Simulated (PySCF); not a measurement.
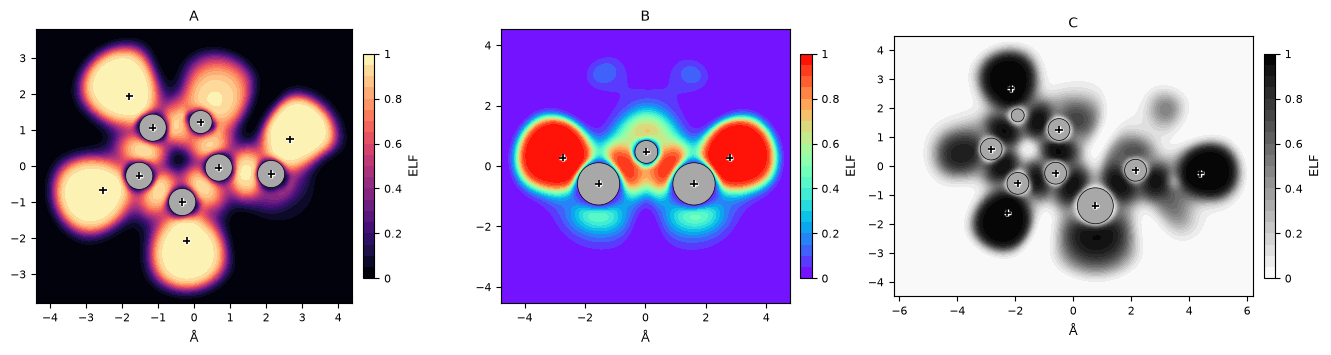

The electron localisation function of 3 systems, each on a plane through atoms (crosses mark nuclei in the plane; grey discs cover the cores).

Computed with PBE0/pcSseg-1, SCF density, gas phase, non-relativistic (PySCF).

System 1: C5H4F2N (SMILES FC(F)c1ccc[n-]1) (charge −1), the plane of atoms N8, C7 and H12. Geometry: GFN2-xTB.

```xyz
12

F    -2.5154    0.5055    1.1298
C    -1.7654   -0.4947    0.5212
F    -2.4743   -0.7090   -0.6557
C    -0.3503   -0.1701    0.3328
C     0.2352    0.8811   -0.3683
C     1.6112    0.7043   -0.2176
C     1.7616   -0.4358    0.5598
N     0.5846   -0.9771    0.9015
H    -1.8921   -1.3998    1.1333
H    -0.2778    1.6611   -0.9095
H     2.3978    1.3262   -0.6220
H     2.6861   -0.8924    0.8893
```

System 2: CH12OSi4, the plane of atoms C4, Si5 and H15. Geometry: GFN2-xTB.

```yaml
atoms:
  - { symbol: Si, position_ang: [2.6026, 0.3532, -0.5761] }
  - { symbol: O, position_ang: [1.7381, -0.2316, 0.6579] }
  - { symbol: Si, position_ang: [0.4772, -0.4062, 1.6595] }
  - { symbol: C, position_ang: [-1.1574, -0.1824, 0.7221] }
  - { symbol: Si, position_ang: [-1.3389, 1.5669, 0.0007] }
  - { symbol: Si, position_ang: [-1.4257, -1.5371, -0.5851] }
  - { symbol: H, position_ang: [3.9365, -0.2100, -0.3792] }
  - { symbol: H, position_ang: [2.6020, 1.8138, -0.4938] }
  - { symbol: H, position_ang: [1.9888, -0.1049, -1.8228] }
  - { symbol: H, position_ang: [0.6376, 0.6046, 2.7085] }
  - { symbol: H, position_ang: [0.6390, -1.7595, 2.1922] }
  - { symbol: H, position_ang: [-1.9509, -0.3019, 1.4654] }
  - { symbol: H, position_ang: [-0.3453, 1.8152, -1.0469] }
  - { symbol: H, position_ang: [-2.6810, 1.7196, -0.5749] }
  - { symbol: H, position_ang: [-1.1853, 2.5731, 1.0596] }
  - { symbol: H, position_ang: [-1.3586, -2.8639, 0.0397] }
  - { symbol: H, position_ang: [-0.4272, -1.4562, -1.6528] }
  - { symbol: H, position_ang: [-2.7602, -1.3865, -1.1801] }
```

System 3: C8H12P (SMILES C1=C([P-]C2CC2)CCC1) (charge −1), the plane of atoms P3, C2 and C7. Geometry: GFN2-xTB.

```xyz
21

C     1.7352    0.3580   -1.4099
C     0.5785    0.0547   -0.7859
P    -1.0266    0.0481   -1.5363
C    -2.0350   -0.4830   -0.0733
C    -2.4808    0.4898    0.9813
C    -3.4690   -0.0575    0.0014
C     0.8537   -0.2273    0.6744
C     2.3776   -0.3920    0.7469
C     2.9196    0.3390   -0.4873
H     1.8316    0.6322   -2.4470
H    -1.8362   -1.4967    0.2741
H    -2.1849    1.5231    0.8703
H    -2.5379    0.1558    2.0118
H    -4.2103   -0.7660    0.3543
H    -3.8339    0.6082   -0.7675
H     0.5161    0.6192    1.2815
H     0.3328   -1.1162    1.0342
H     2.6305   -1.4536    0.6801
H     2.7933   -0.0060    1.6821
H     3.7909   -0.1722   -0.9172
H     3.2457    1.3592   -0.2274
```

> Which map belongs to which system?

Panel A is system 1, C5H4F2N: the plane holds C, N and H. C–N (1.34 Å): the ELF peaks at about 0.90 between the atoms; a covalent bond. Panel B is system 2, CH12OSi4: the plane holds C, Si and H. C–Si (1.90 Å): the ELF peaks at about 0.95 between the atoms; a shared electron pair. Panel C is system 3, C8H12P: the plane holds C, P and H. C–C (1.35 Å): the ELF peaks at about 0.90 between the atoms (localised, covalent bonding).

Run times: 3 timed runs behind this (PBE0/pcSseg-1 NMR shielding; inputs of 12 to 21 atoms) took 57 s to 2.5 min of wall time each, on one thread of Intel Xeon Platinum 8259CL (where recorded). Some hosts were shared with other jobs, which can slow a run.
